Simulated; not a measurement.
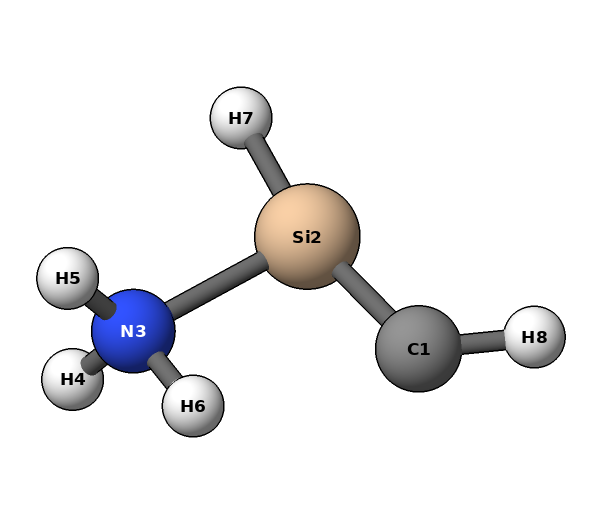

The questions are on Mulliken charges. The geometry was computed by an optimisation with PBE-D4/def2-SVP. No frequency run is at hand to confirm it as a minimum. Properties computed with RKS PBE-D4/def2-SVP.

Give the Mulliken charges atom by atom.

| atom | value (e) |
| --- | --- |
| C1 | −0.34 |
| Si2 | 0.02 |
| N3 | −0.14 |
| H4 | 0.16 |
| H5 | 0.16 |
| H6 | 0.16 |
| H7 | −0.05 |
| H8 | 0.04 |

Mulliken values depend strongly on the basis set and can even reverse the polarity of a bond.

The run behind this (8 atoms in its input) took 11 s (wall time) on 2 threads of Arm Neoverse V2. The host was shared, so the time is rough. The program was a development build.
